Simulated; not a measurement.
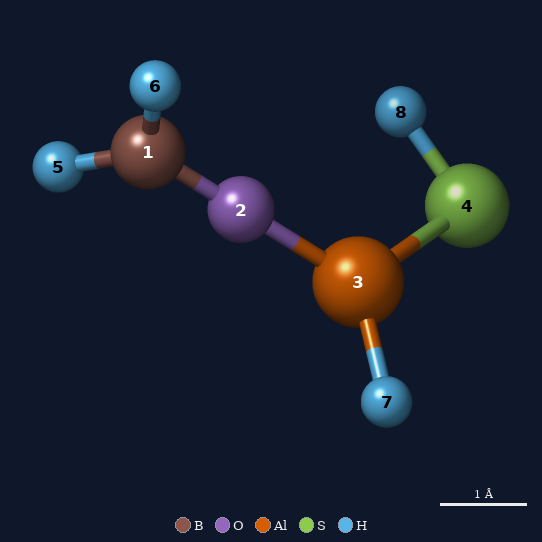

Atoms carry their numbers in the input. Computed geometry: PBE0-D4/def2-TZVP optimisation. No frequency run is at hand to confirm it as a minimum.

List the bonds and their lengths.

| bond | length (Å) |
| --- | --- |
| B1–O2 | 1.334 |
| B1–H5 | 1.204 |
| B1–H6 | 1.204 |
| O2–Al3 | 1.681 |
| Al3–S4 | 2.174 |
| Al3–H7 | 1.568 |
| S4–H8 | 1.345 |

The PBE0-D4/def2-TZVP relaxation behind this (8 atoms in its input) took 32 s of wall time on 2 threads of Arm Neoverse V2. The host was shared, and the program was a development build.
